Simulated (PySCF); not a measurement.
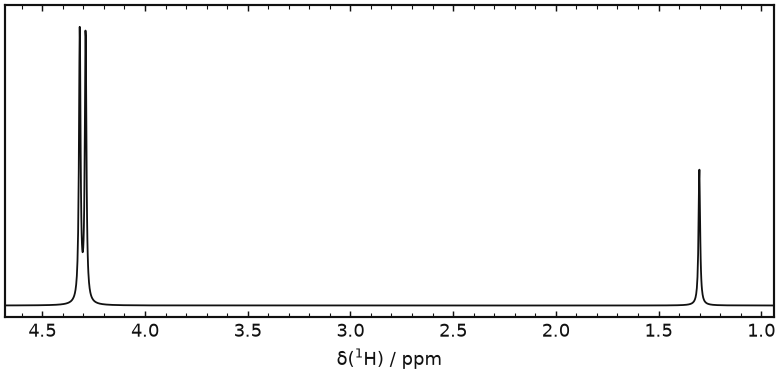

GIAO shifts, WP04/pcSseg-2, PySCF, at a PBE0-D3(BJ)/def2-SVP geometry (no frequency check), against TMS for ¹H computed at the same level. Gas phase, fully decoupled, line heights follow the number of nuclei, widths are arbitrary (no quadrupolar broadening); values of one conformer, averaged over nuclei that symmetry or rotation about single bonds exchange, these motions taken as fast; other conformers aren't averaged in. Protons on N, O or S are those of the isolated molecule, without hydrogen bonds to neighbours or exchange.

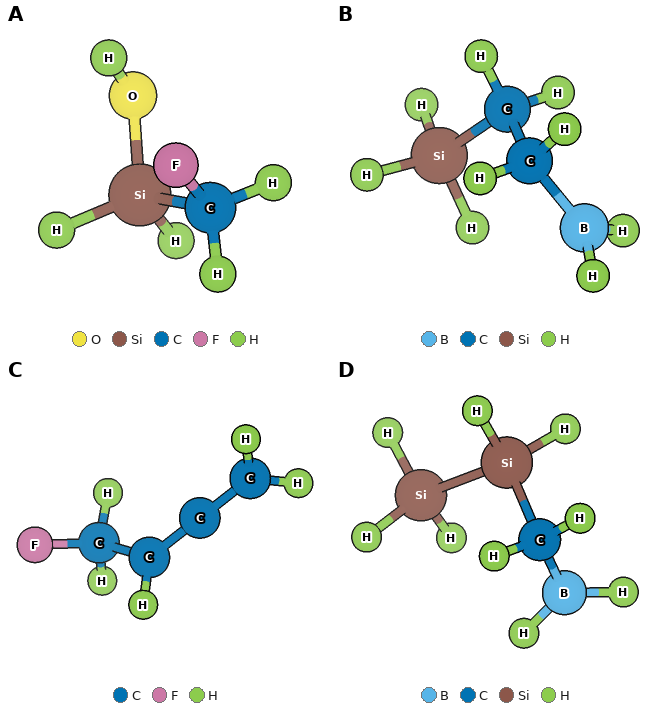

Which structure fits the spectrum? The candidates are drawn in the second picture.

Answer. Structure A, CH₅FOSi, SMILES O[SiH2]CF. Its ¹H signals: 4.32 (2 H), 4.29 (2 H), 1.30 (1 H) ppm.

Timing: 4 timed runs behind this (WP04/pcSseg-2 NMR shielding; inputs of 9 to 13 atoms) took 14 to 34 s of wall time each, on one thread of Arm Neoverse V1. The hosts were shared with other jobs.
